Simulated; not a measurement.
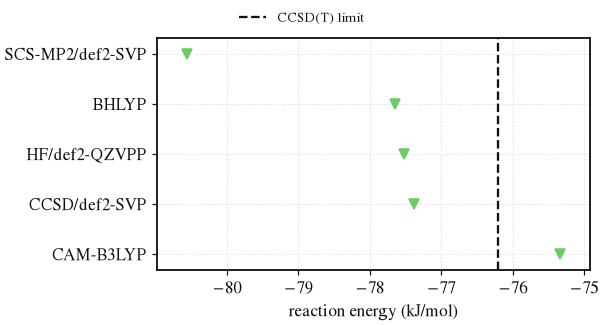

Electronic reaction energy of C₃H₁₀BN (CC(C)BN) + GeH₄S ([SH][GeH3]) → BGeNH₆S (NB[S][GeH3]) + C₃H₈ (CCC) (SMILES in brackets) at several levels (functionals in def2-TZVPP unless a basis is named), isolated molecules at PBE0-D4 triple-zeta geometries, minima by their frequencies, no zero-point or thermal terms. The line is frozen-core CCSD(T) at the basis limit (MP2 extrapolated from triple and quadruple zeta, plus CCSD(T) less MP2 in a smaller set). The distance of SCS-MP2/def2-SVP and CCSD/def2-SVP to the limit includes basis error.

Q: Which level comes closest to the line (CCSD(T) limit), and which misses most?

A: Closest CAM-B3LYP (−75.3 kJ/mol), against −76.2 kJ/mol; farthest SCS-MP2/def2-SVP (−80.6 kJ/mol).

Q: What range do the values span, the line included?

A: From −80.6 kJ/mol (SCS-MP2/def2-SVP) to −75.3 kJ/mol (CAM-B3LYP).

Caveats: no scalar relativity up to krypton; outer-core shells are correlated without core-valence functions, which makes the correlated values less sure; one conformer of each flexible molecule.
